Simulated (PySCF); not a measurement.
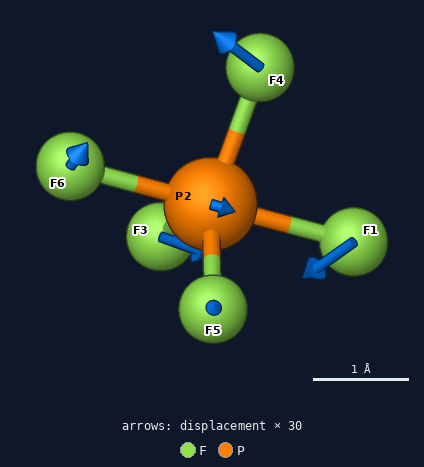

A relaxation of PF$_{5}$. The starting structure is drawn; blue arrows show the displacements, 30 times their true length. The two geometries are superimposed by the best rigid fit.

The picture is a ball-and-stick view, seen from a free direction.

The start comes from GFN2-xTB. Its atoms were then displaced at random by about 0.01 Å.

Method: PBE0-D3(BJ)/def2-SVP geometry optimisation, gas phase (PySCF). 

**Which element moves most?**

Fluorine: up to 0.028 Å, against 0.009 Å for phosphorus.

**What happened in the run?**

The atom that moves furthest after the best rigid fit is F1 (0.028 Å). Largest moves by element: F 0.028 Å, P 0.009 Å. Some distances before and after: F1–P2 1.613 → 1.594 Å, P2–F6 1.586 → 1.594 Å, P2–F3 1.564 → 1.568 Å. The energy falls by 0.020 eV in 13 geometry steps.

Cost: the PBE0-D3(BJ)/def2-SVP geometry optimisation behind this (6 atoms in its input) took 35 s of wall time on one thread of Arm Neoverse V1, with a peak memory of 0.37 GiB. The host was shared with other jobs.
